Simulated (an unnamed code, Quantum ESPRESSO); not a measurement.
# 1T-ZrSe2, 1 layer: the upper vacuum level over the valence top of the mesh at a withheld member of a series

**Set-up.** Quantum ESPRESSO 7.5, PBE, GBRV ultrasoft. Cell and atoms are first relaxed; each strained cell is then held and the atoms relax in it. A periodic run with 15 Å of vacuum in the starting cell gives the vacuum levels, and bands follow along a path. The series steps biaxial strain.

| biaxial strain | upper vacuum level over the valence top of the mesh (eV) |
| --- | --- |
| -3 % | 5.311 |
| -2 % | 5.419 |
| 0 % | 5.618 |
| 1 % | 5.707 |
| 2 % | 5.789 |
| 3 % | 5.864 |
| 4 % | 5.933 |

To predict: What is the upper vacuum level over the valence top of the mesh at −1 %?

**Fit.** The rows at -2 % and 0 % give a slope of (5.618 − (5.419))/(0 − (−2)) = 0.0995, so a straight line gives 5.518 eV. A parabola through these and the row at -3 % gives 5.521 eV.

**The withheld run.** 5.522 eV. The line misses by −0.004 and the parabola by −0.001 eV. Both misses are under 5 % of the step from the nearer row.

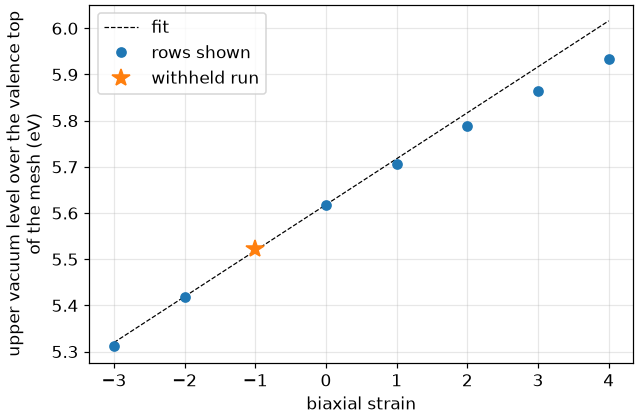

The rows shown, the fit and the withheld run.

**Limits.** Semilocal gaps are too small; the 1×1 cell can't ripple over many cells under compression as a free sheet would. No spin-orbit coupling. Members without a usable value, or on the other side of zero field or charge, are not listed.

Measured cost of this study's runs, whether or not they are used above (PBE, ZrSe2, 3 atoms), all on 8 MPI ranks of Arm Neoverse V2, shared host:

| program | run | k-mesh | cutoff | runs | wall time |
| --- | --- | --- | --- | --- | --- |
| Quantum ESPRESSO's pw.x | relaxation of atoms | 12×12×1 | 50 Ry | 9 | 13 to 64 s each |
| Quantum ESPRESSO's pw.x | SCF | 12×12×1 | 40 Ry | 9 | 7.6 to 8.5 s each |
| Quantum ESPRESSO's pp.x | post-processing | – | – | 9 | 0.83 to 0.86 s each |
| Quantum ESPRESSO's pw.x | bands at fixed density | – | 40 Ry | 9 | 12 to 13 s each |

Each time is that of one step. Some steps read the files of earlier runs, which need not all be listed here.
